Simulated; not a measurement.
# C3H6Al2: what the fields show

```xyz
11

C    -2.1645    0.1837    0.6990
C    -2.0664   -0.8215   -0.2237
C    -0.1002    1.3292   -1.3437
Al   -0.7017   -0.5170   -1.6091
Al   -0.9156    1.6764    0.4042
H    -2.8922    0.0743    1.5202
H    -2.7188   -1.7034   -0.1115
H    -0.1928   -1.6019   -2.6515
H    -0.6234    1.9635   -2.0905
H     0.9742    1.5437   -1.4631
H    -0.6269    2.8498    1.4349
```

Geometry: B3LYP-D3(BJ)/def2-SVP.

All numbers below come from an electronic-structure code, isolated molecule in a Gaussian basis; Kohn-Sham density functional theory, functional PBE0.

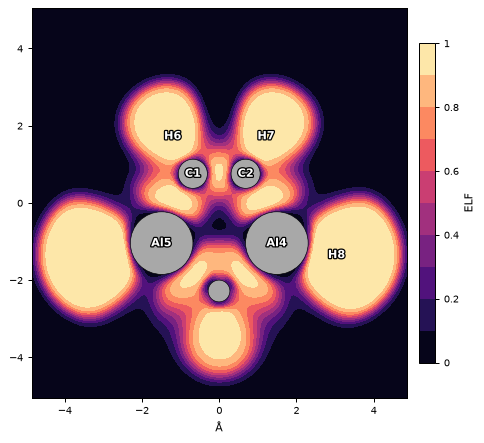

Figure 1. Electron localisation function on the plane of atoms Al4, C2 and H7. Grey discs cover the atomic cores.

Describe what can be read from this map.

- The section cuts through C, Al and H sites.
- C–C (1.37 Å): the ELF peaks at about 0.90 between the atoms, as expected for a covalent bond.
- C–Al (1.97 Å): the ELF peaks at about 0.95 between the atoms; a shared but strongly polarised pair.
- C–H (1.10 Å): the ELF climbs to about 1 towards the hydrogen, as it does in any bond to H; an ordinary covalent bond to hydrogen.
- Al–H (1.59 Å): the ELF climbs to about 1 towards the hydrogen.

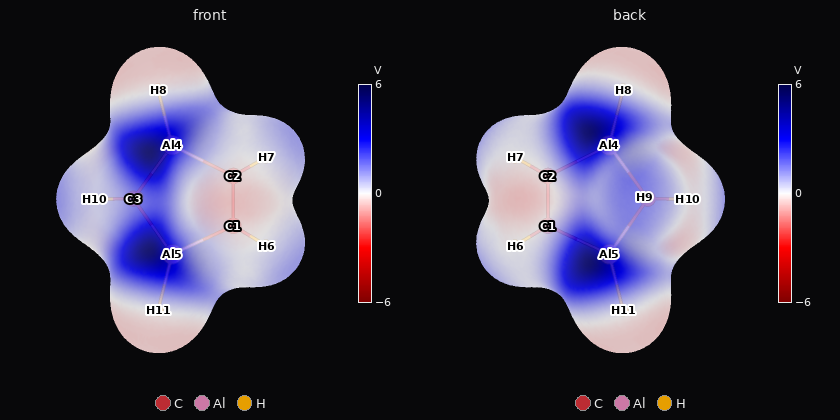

Figure 2. The molecular electrostatic potential painted on the density surface at 0.004 e/bohr³, seen from the front and from behind; red is negative and blue positive.

Which sites attract a positive test charge, and which a negative one?

A positive charge is drawn to the negative regions and a negative charge to the positive ones. The most negative region (about −0.6 V) lies over the π face of C1 and C2, the most positive (about +5.3 V) over Al4 and Al5.

How polar is the molecule by this calculation?

Its dipole moment is 0.32 D.

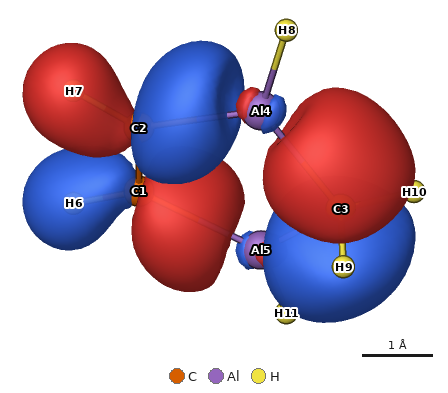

Figure 3. The HOMO at ±0.1 Å⁻³ᐟ² (blue and red are the two phases), seen at an oblique angle.

Where does this orbital lie, and at what energy?

By Hirshfeld shares it lies mainly on C3 (about 30 %), C1 (about 15 %), C2 (about 15 %), Al4 (about 15 %) and Al5 (about 15 %). Its energy is −7.03 eV.

Cost: the run behind this (11 atoms in its input) took 12 s of wall time on 2 threads of Arm Neoverse V2. The command was `dft run input.yaml --threads 2 --pin off --max-ram 4350MiB --events-out events.jsonl --progress --plain --runs-dir runs`. The host was shared with other jobs. The program was a development build.
